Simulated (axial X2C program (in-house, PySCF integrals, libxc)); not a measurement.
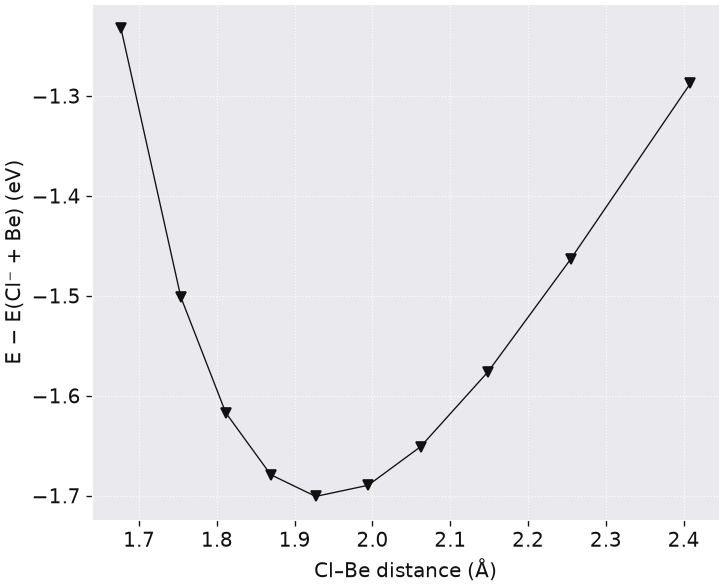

Figure 1. Energy at 10 bond lengths, for one set of occupations held fixed; the line joins the points. A polynomial of degree 6 through 9 points gives rₑ = 1.938 Å, ωₑ = 559.0 cm⁻¹, ωₑxₑ = 7.9 cm⁻¹ and Bₑ = 0.6263 cm⁻¹. The minimum lies 1.70 eV below Cl⁻ + Be, each computed as one determinant at the same level.

# ClBe⁻: relativistic diatomic calculation

- system: ClBe⁻, single determinant with M_S = 0 and |Λ| = 0.
- method: BP86, spin-free X2C-1e, Cl dyall-av3z, Be dyall-av3z (cores contracted) (axial X2C program (in-house, PySCF integrals, libxc))

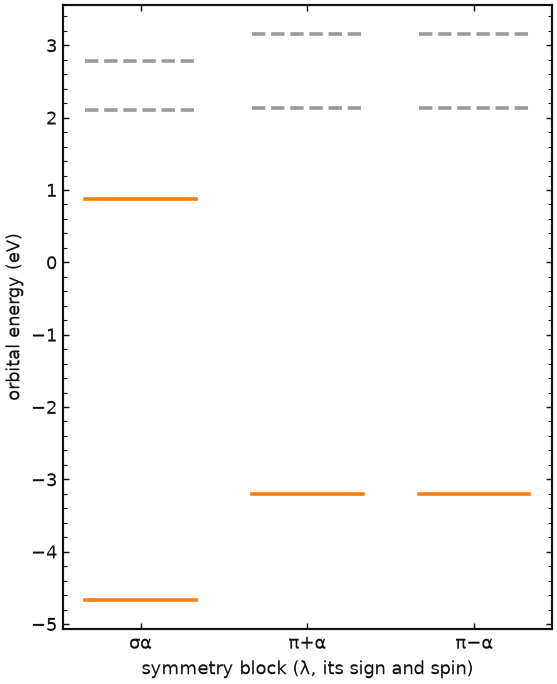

Figure 2. Orbital energies near the frontier at 1.93 Å, filled (solid) and empty (dashed); a label such as π−α means λ = −1 and α spin, and the β levels equal the α ones. The highest filled orbital (σα; 61 % Be s, 22 % Be p) lies at 0.87 eV, the lowest empty one (σα; 98 % Be p) at 2.11 eV. A filled level above zero is held only by the finite basis .

These pictures come from the run below.

## Input file
```
{"zs": [17, 4], "q": -1, "bas": ["dyall-av3z", "dyall-av3z"], "levels": ["PBE0", "HF", "BP86"], "cc": true, "r0": 2.01, "thr": -2.0, "nmax": 90, "npts": 10, "nst": 2, "ntry": 6}
```

The line is the task of a batch: nuclear charges, charge, bases, the levels to run, a first guess of the distance and further settings. This report covers BP86 without spin-orbit coupling. The log is that of the reference distance 1.927 Å.

Launched within a batch (the task file carries these settings):
```bash
python <driver script> task.json out
```

## The program's output
```
spin-free X2C-1e  BP86
basis functions 132  fitting functions 600  grid points 4357
iter        total energy     max residual
   1       -476.496271551     8.83e-02
   2       -476.497869781     2.11e-03
   3       -476.497916591     3.55e-03
   4       -476.497922964     1.97e-04
   5       -476.497923471     5.09e-04
   6       -476.497923821     8.38e-05
   7       -476.497923855     3.12e-05
   8       -476.497923868     2.30e-05
   9       -476.497923871     3.56e-06
converged
one-electron -698.11557057  Coulomb 234.36505387  exact exchange 0.00000000  xc functional -31.42101918  nuclear repulsion 18.67361201
```

## The points of the curve

| R (Å) | E (hartree) | dipole (D; origin at the first atom, positive when the second is positive) | highest filled (eV) | lowest empty (eV) |
| --- | --- | --- | --- | --- |
| 1.677 | −476.480684 | −9.84 | 1.03 | 2.04 |
| 1.754 | −476.490589 | −9.76 | 0.99 | 2.06 |
| 1.811 | −476.494847 | −9.65 | 0.96 | 2.08 |
| 1.869 | −476.497125 | −9.52 | 0.92 | 2.10 |
| 1.927 | −476.497924 | −9.36 | 0.87 | 2.11 |
| 1.994 | −476.497514 | −9.14 | 0.81 | 2.12 |
| 2.062 | −476.496094 | −8.89 | 0.74 | 2.13 |
| 2.149 | −476.493338 | −8.55 | 0.64 | 2.15 |
| 2.255 | −476.489204 | −8.10 | 0.51 | 2.16 |
| 2.409 | −476.482734 | −7.43 | 0.30 | 2.15 |

## Key numbers

| quantity | value |
| --- | --- |
| outcome | converged; a filled level lies above zero |
| bond length rₑ | 1.938 Å |
| ωₑ | 559.0 cm⁻¹ |
| energy at the minimum | −476.49794 hartree |
| depth below the fragments | 1.70 eV |
| hardware | 1 thread of Arm Neoverse V2, 24 GiB of memory available, shared host |
| wall time | 2.6 s |
| peak memory | 0.58 GiB |

## Notes

The highest filled level (BP86, up to 1.03 eV) lies above zero. That is common for anions, where the functional's self-interaction leaves the outer electrons unbound; only the finite basis holds them, so such levels depend on it.
